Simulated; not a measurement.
## Electronic structure of B2H5NSi in real space

Input file:

```
crystal:
  periodic: [false, false, false]
  atoms:
    - { symbol: B, position_ang: [0.88112, 0.90046, -2.15527] }
    - { symbol: "N", position_ang: [0.69169, 0.75914, -0.92118] }
    - { symbol: B, position_ang: [0.4679, 0.58663, 0.43361] }
    - { symbol: Si, position_ang: [-0.75673, -0.82606, 1.05388] }
    - { symbol: H, position_ang: [1.0544, 1.03082, -3.27547] }
    - { symbol: H, position_ang: [1.04214, 1.31626, 1.16077] }
    - { symbol: H, position_ang: [-2.11404, -0.71969, 0.48942] }
    - { symbol: H, position_ang: [-0.3089, -2.18535, 0.70225] }
    - { symbol: H, position_ang: [-0.95757, -0.8622, 2.51198] }
basis:
  gaussian: { orbitals: def2-SVP }
hamiltonian:
  xc: r2scanh
  dispersion: d4
relax:
  f_tol: 0.02
  max_steps: 50
output:
  orbitals: {}
```

Launched as:

```sh
dft run input.yaml --threads 2 --pin off --max-ram 3072MiB --backend cpu --events-out ev --progress --plain --runs-dir out
```

The fields are those of the relaxed geometry.

All numbers below come from RKS r2SCANh-D4/def2-SVP.

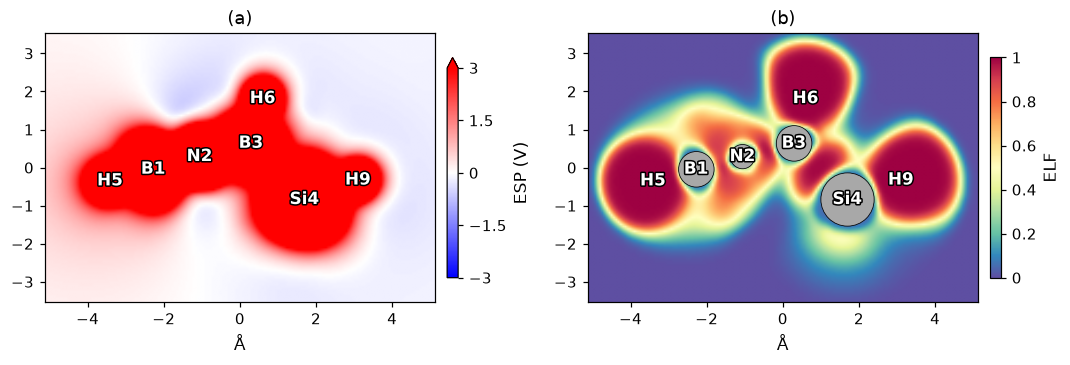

Figure 1. (a) electrostatic potential; (b) electron localisation function on the plane of atoms Si4, B3 and H6. Grey discs cover the atomic cores in the ELF map.

Read the bonding off the picture.

- The plane passes through B, N, Si and H nuclei.
- B–N (1.26 Å): the ELF peaks at about 0.90 between the atoms, as expected for a shared but strongly polarised pair.
- Si–B (2.04 Å): the ELF peaks at about 1 between the atoms (a shared electron pair).
- B–H (1.18 Å): the ELF climbs to about 1 towards the hydrogen, as it does in any bond to H (a covalent bond by its length).
- B–N (1.40 Å): the ELF peaks at about 0.95 between the atoms; a shared but strongly polarised pair.
- Si–H (1.49 Å): the ELF climbs to about 1 towards the hydrogen.
- In this plane, outside the dense part of the molecule, the potential is most negative (−0.6 V) near N2.

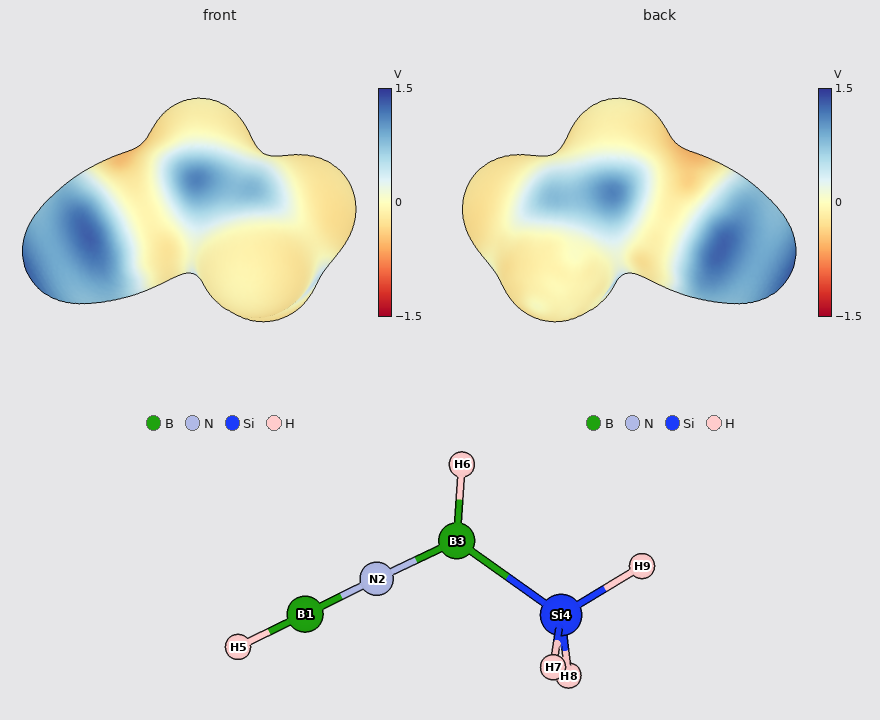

Figure 2. The molecular electrostatic potential painted on the density surface at 0.002 e/bohr³, seen from the front and from behind; the colour scale runs from red (negative) to blue (positive). The bare structure is drawn below in the same view.

Which sites attract a positive test charge, and which a negative one?

A positive charge is drawn to the negative regions and a negative charge to the positive ones. The most negative region (about −0.5 V) lies over N2, the most positive (about +1.3 V) over B1 and H5.

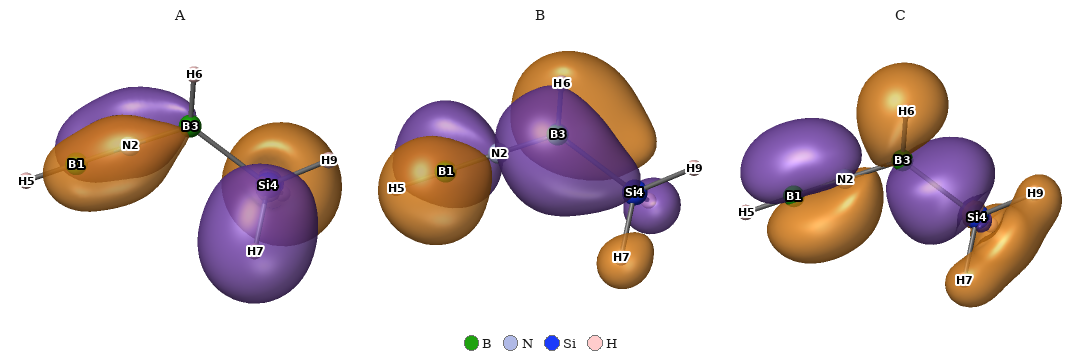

Figure 3. Three frontier orbitals at ±0.08 Å⁻³ᐟ² (orange and purple are the two phases), in no order.

Which picture is the HOMO−1, the HOMO and the LUMO?

A is the HOMO−1 (−8.80 eV). It lies mainly on Si4 (about 30 %), N2 (about 20 %), H8 (about 20 %), H7 (about 20 %) and B1 (about 10 %). C is the HOMO (−6.75 eV). By Hirshfeld shares it lies mainly on Si4 (about 20 %), N2 (about 20 %), B3 (about 20 %), B1 (about 15 %) and H6 (about 10 %). B is the LUMO (−2.37 eV). By Hirshfeld shares it lies mainly on B3 (about 40 %), B1 (about 25 %) and N2 (about 10 %).

What is the HOMO–LUMO gap?

4.38 eV between the orbital energies.

The r2SCANh-D4/def2-SVP relaxation behind this (9 atoms in its input) took 22 s of wall time on 2 threads of Arm Neoverse N1, with a peak memory of 0.17 GiB. The host was shared with other jobs. The program was a development build.
